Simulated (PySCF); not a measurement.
**C2N2S2Tl (charge +1): density, localisation and related maps**

```xyz
7

Tl    0.0000    0.0000    1.0619
N     2.0189    0.0000    1.4166
C     2.9223    0.0000    0.5804
S     4.1892    0.0000   -0.3131
N    -2.0189    0.0000    1.4166
C    -2.9223    0.0000    0.5804
S    -4.1892    0.0000   -0.3131
```

Core potentials replace the inner electrons of Tl.

The calculation used RKS PBE0, Tl def2-SVP with ECP60, N def2-SVP, C def2-SVP, S def2-SVP; non-relativistic Hamiltonian with scalar-relativistic core potentials where named; density fitting in PySCF 2.14.0.

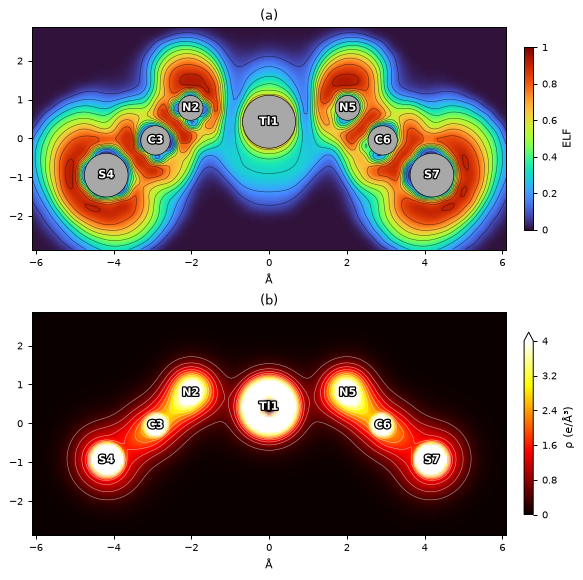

Figure 1. (a) electron localisation function; (b) electron density on the molecular plane. Grey discs cover the atomic cores in the ELF map.

What do the fields say about this system?

Atoms in the plane: Tl, N, C and S.
C–N (1.23 Å): ρ at the midpoint is about 2.9 e/Å³; the ELF peaks at about 0.90 between the atoms; a multiple bond.
C–S (1.55 Å): the density is about 1.8 e/Å³ at the midpoint; the ELF peaks at about 0.90 between the atoms, as expected for localised, covalent bonding.
Tl–N (2.05 Å): ρ is about 0.84 e/Å³ halfway; the ELF peaks at about 0.80 in the valence shell of N, 0.6 Å from its nucleus, and is about 0.25 at the midpoint.
The ELF also peaks beside S4, S7, N2 and N5, away from the bonds: lone-pair regions.

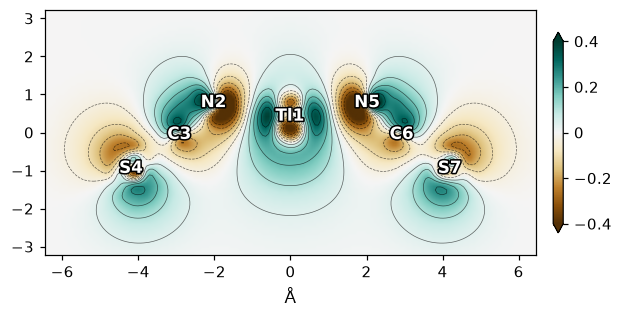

Figure 2. The LUMO on the molecular plane (values in Å⁻³ᐟ²; the overall sign is arbitrary).

What is the character of this orbital?

By Hirshfeld shares it lies mainly on Tl1 (about 35 %), N2 (about 15 %), N5 (about 15 %), S4 (about 15 %), S7 (about 15 %), C3 (about 5 %) and C6 (about 5 %); it is symmetric in the molecular plane (an in-plane orbital: σ, lone-pair or in-plane π type). Its energy is −9.11 eV.

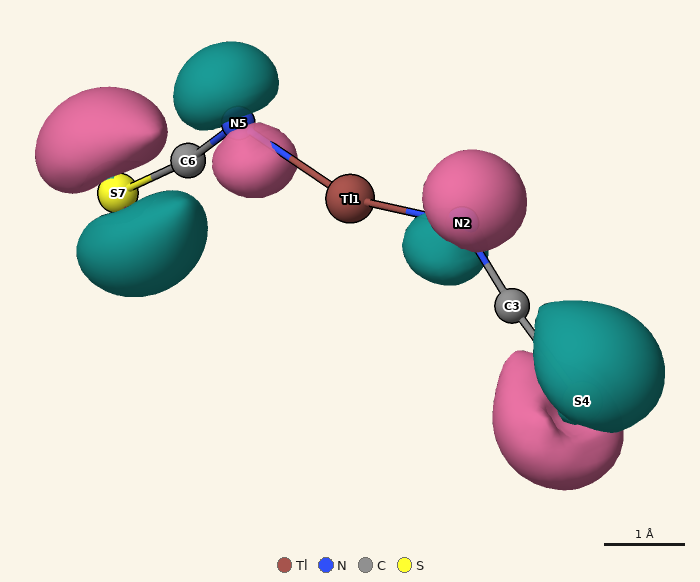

Figure 3. The HOMO−1 at ±0.15 Å⁻³ᐟ² (teal and pink are the two phases), seen at an oblique angle.

Where does this orbital lie, and at what energy?

By Hirshfeld shares it lies mainly on S4 (about 30 %), S7 (about 30 %), N5 (about 15 %) and N2 (about 15 %); it is symmetric in the molecular plane (an in-plane orbital: σ, lone-pair or in-plane π type); largely a combination of lone pairs on S4, S7, N5 and N2. Its energy is −12.25 eV.

Cost: the PySCF run behind this (7 atoms in its input) took 20 s on 2 threads of Arm Neoverse V2. The host was shared with other jobs.
